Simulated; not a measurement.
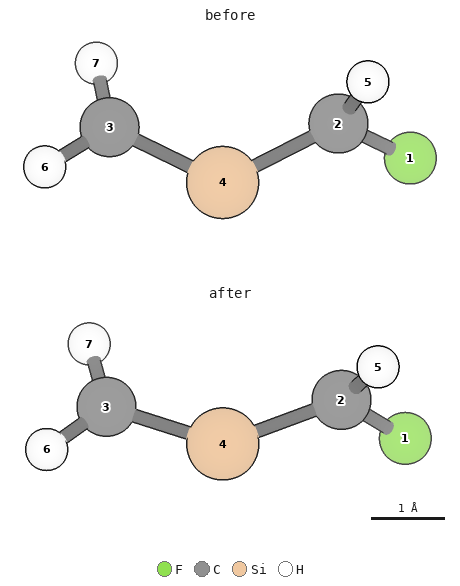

The structure of C2H3FSi before (top) and after (bottom) a relaxation, at one scale.

A ball-and-stick model, seen at a tilt.



All numbers below come from RKS PBE0-D4/def2-TZVP. Set-up: force threshold 0.005 eV/Å; at most 200 steps.

**Describe what moved and what it gained.**

Over 10 accepted moves (13 points after the start) the energy falls by 0.053 eV. The largest force component goes from 0.58 to 0.0045 eV/Å. The line search rejected the trial steps at points 6, 9, 12 of the run, counted from 0. The largest move after the best rigid fit is that of Si4, 0.24 Å. By element the largest moves are Si 0.24 Å, H 0.17 Å, F 0.09 Å, C 0.08 Å. Near-neighbour distances that change, for instance: C2–Si4 1.803 → 1.761 Å, C3–Si4 1.740 → 1.700 Å, C2–H5 1.114 → 1.091 Å, C3–H6 1.102 → 1.082 Å. Bond angles that change, for instance: C2–Si4–C3 126.6° → 139.7°.

Run time: the PBE0-D4/def2-TZVP run behind this (7 atoms in its input) took 31 s of wall time on 2 threads of AMD EPYC 7R13. The command was `dft run in.yaml --threads 2 --pin off --events-out ev --progress --plain --max-ram 4352MiB`. The host was shared, and the program was a development build.
